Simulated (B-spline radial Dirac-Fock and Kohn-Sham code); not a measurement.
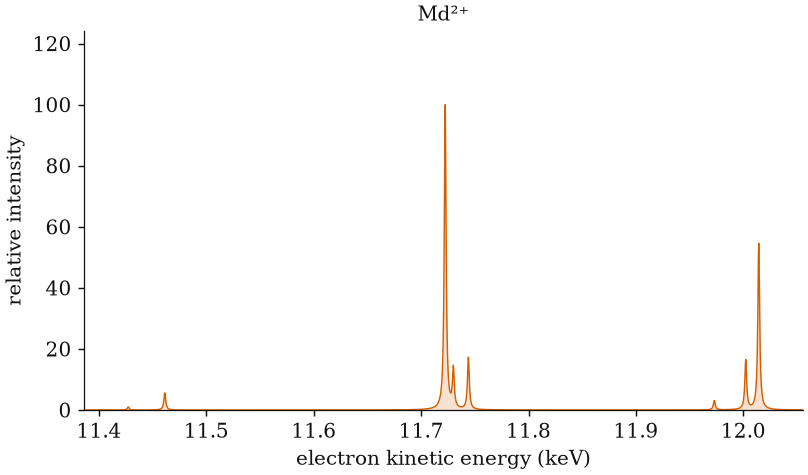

Figure. The Auger multiplet of an L3 hole with both final holes in M45, broadened by 2.0 eV full width. Kinetic energies count from the vacuum level; very weak lines are left out. Lines are named by their largest jj component, which in light atoms can differ from the customary names. System: the ion Md²⁺, configuration [Rn] 5f13, inside a Watson sphere of charge −2 and radius 1.6 Å that stands in for a crystal. Level of theory: Dirac–Fock ΔSCF energies in intermediate coupling of the two holes, Coulomb rates, valence shells as spectators; calculated with a radial B-spline solver.

What can be read from it?

The strongest line is L3-M4M5 J=4 at 11.722 keV (47 % of the multiplet), followed by L3-M5M5 J=4 at 12.014 keV (26 %), L3-M4M5 J=3 at 11.744 keV (8.1 %), L3-M5M5 J=2 at 12.002 keV (7.7 %). The lines shown span 11.43 keV to 12.01 keV.
